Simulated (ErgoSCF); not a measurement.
# One shape, several levels: BSiH3 (SMILES B[SiH])

Wanted: a comparison of 6 runs (UHF/STO-3G, UHF/def2-SVP, UB3LYP/6-31G*, UBLYP/6-31+G*, UBLYP/pcseg-1, UPBE0/def2-SVP) of BSiH3. 

The results are computed with ErgoSCF 3.8.

## Step 1: The structure to begin with

BSiH3 has 5 atoms, charge 0, and is taken as a triplet. SMILES: `B[SiH]`. The coordinates come from a GFN2-xTB relaxation.

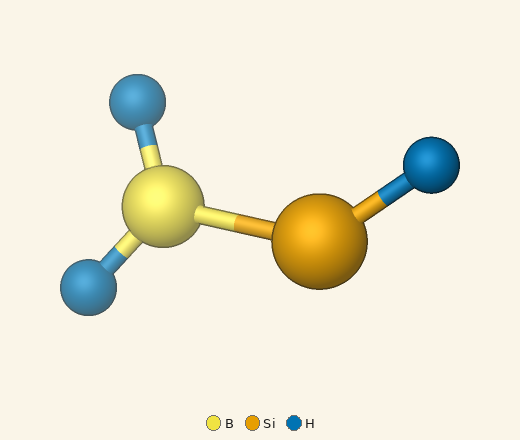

The structure, seen from a chosen angle (boron yellow, silicon amber, hydrogen blue).

## Step 2: The energy at UHF/STO-3G (run 1)

File geom.xyz:

```xyz
5
BH3Si
B     -0.206730    -0.708170     0.126670
Si     0.760780     0.829450    -0.350440
H     -1.303690    -0.620750     0.549520
H      0.263590    -1.779740     0.010050
H      0.486040     2.279200    -0.335800
```

File ergo.in:

```
# HF on BH3Si
set_nthreads("env")
scf.output_mulliken_pop = 1
basis = "STO-3G"
charge = 0
scf.max_number_of_iterations = 120
scf.use_diagonalization = 1
tmpdir = "."
spin_polarization = 2
molecule "geom.xyz"
run "HF"
```

The basis set STO-3G is read from a file made from the Basis Set Exchange's data (not shown).

Command:

```sh
$ ergo ergo.in
```

Standard output:

```text
[...]
INSC SCF_general constructor, number of basis functions: 17
[...]
INSC Energy   1 =       -249.54458975518
[...]
INDE E_LUMO =          0.21402981881
[...]
INSC Energy  19 =       -311.59436803230  ( diff     -0.000000000009777 )
[...]
RESC CONVERGED after  19 iterations.
RESC FINAL ENERGY:       -311.59436803230
RESC FINAL <S2> =          2.00368580703
[...]
INSC SCF: dipole_moment_x [atomic units] =       0.33853240
INSC SCF: dipole_moment_y [atomic units] =       0.28148062
INSC SCF: dipole_moment_z [atomic units] =      -0.14984944
[...]
```

Wall time 1.7 s (1 thread of Arm Neoverse V1, shared host); peak memory 0.26 GiB.

## Step 3: A single-point energy at UHF/def2-SVP (run 2)

File input.xyz:

```xyz
5
BH3Si
B     -0.206730    -0.708170     0.126670
Si     0.760780     0.829450    -0.350440
H     -1.303690    -0.620750     0.549520
H      0.263590    -1.779740     0.010050
H      0.486040     2.279200    -0.335800
```

File run.inp:

```
set_nthreads(1)
molecule "input.xyz"
scf.output_mulliken_pop = 1
tmpdir = "."
scf.use_diagonalization = 1
charge = 0
scf.max_number_of_iterations = 120
basis = "def2-SVP"
spin_polarization = 2
run "HF"
```

The basis set def2-SVP is read from a file made from the Basis Set Exchange's data (not shown).

Command:

```sh
$ ergo run.inp
```

Standard output:

```text
[...]
INSC SCF_general constructor, number of basis functions: 47
[...]
INSC Energy   1 =       -119.24884263652
[...]
INDE E_LUMO =          0.02101641691
[...]
INSC Energy  31 =       -315.15210109148  ( diff     -0.000000000012847 )
[...]
RESC CONVERGED after  31 iterations.
RESC FINAL ENERGY:       -315.15210109148
RESC FINAL <S2> =          2.00908319405
[...]
INSC SCF: dipole_moment_x [atomic units] =       0.02305941
INSC SCF: dipole_moment_y [atomic units] =       0.16572292
INSC SCF: dipole_moment_z [atomic units] =      -0.01922557
[...]
```

It took 15 s on 1 thread of Arm Neoverse V1, shared host; peak memory 0.26 GiB.

Runs 3 to 5 aren't shown in full; the table further down has their settings and results.

## Step 4: A single-point energy at UPBE0/def2-SVP (run 6)

File input.ego:

```
set_nthreads("env")
XC.radint = 1e-11
scf.use_diagonalization = 1
scf.max_number_of_iterations = 120
spin_polarization = 2
scf.output_mulliken_pop = 1
XC.sparse_mode = 0
tmpdir = "."
XC.angint = 41
basis = "def2-SVP"
charge = 0
molecule_inline Angstrom
B  -0.206730 -0.708170 0.126670
Si 0.760780 0.829450 -0.350440
H  -1.303690 -0.620750 0.549520
H  0.263590 -1.779740 0.010050
H  0.486040 2.279200 -0.335800
EOF
run "PBE0"
```

The basis set def2-SVP is read from a file made from the Basis Set Exchange's data (not shown).

Command:

```sh
$ ergo input.ego
```

Standard output:

```text
[...]
INDF Weighted mixed functional:
[...]
INSC Energy   1 =       -123.59068547911
[...]
INDE E_LUMO =         -0.12046138452
[...]
INSC Energy  22 =       -315.74709729863  ( diff     -0.000000000010004 )
[...]
RESC CONVERGED after  22 iterations.
RESC FINAL ENERGY:       -315.74709729863
RESC FINAL <S2> =          2.00363737005
[...]
INSC SCF: dipole_moment_x [atomic units] =       0.06971031
INSC SCF: dipole_moment_y [atomic units] =       0.31656460
INSC SCF: dipole_moment_z [atomic units] =      -0.04733195
[...]
```

Wall time 16 s (1 thread of Arm Neoverse V1, shared host); peak memory 0.26 GiB.

## Step 5: Overview of the runs

```tsv
run	level	integration grid	radint	energy (Eh)	dipole moment (D)	⟨S²⟩	wall time
1	UHF/STO-3G	–	–	-311.594368	1.18	2.004	1.7 s
2	UHF/def2-SVP	–	–	-315.152101	0.43	2.009	15 s
3	UB3LYP/6-31G* (spherical functions)	Turbo	1e-11	-316.027081	0.73	2.002	14 s
4	UBLYP/6-31+G* (spherical functions)	Turbo	1e-11	-315.979952	0.82	2.002	8.4 s
5	UBLYP/pcseg-1	Turbo	1e-11	-315.985171	0.89	2.002	11 s
6	UPBE0/def2-SVP	Turbo	1e-11	-315.747097	0.83	2.004	16 s
```

## Step 6: Summary of results

| quantity | value |
| --- | --- |
| run 6: total energy | -315.74710 Eh |
| run 6: dipole moment | 0.83 D |
| run 6: ⟨S²⟩ | 2.004 |

The dipole moment (its size) runs from 0.43 D (UHF/def2-SVP) to 1.18 D (UHF/STO-3G). Totals of different functionals can't be ranked against each other. In run 1 the basis is minimal, so the values are rough. All runs together took 65 s, the longest 16 s.
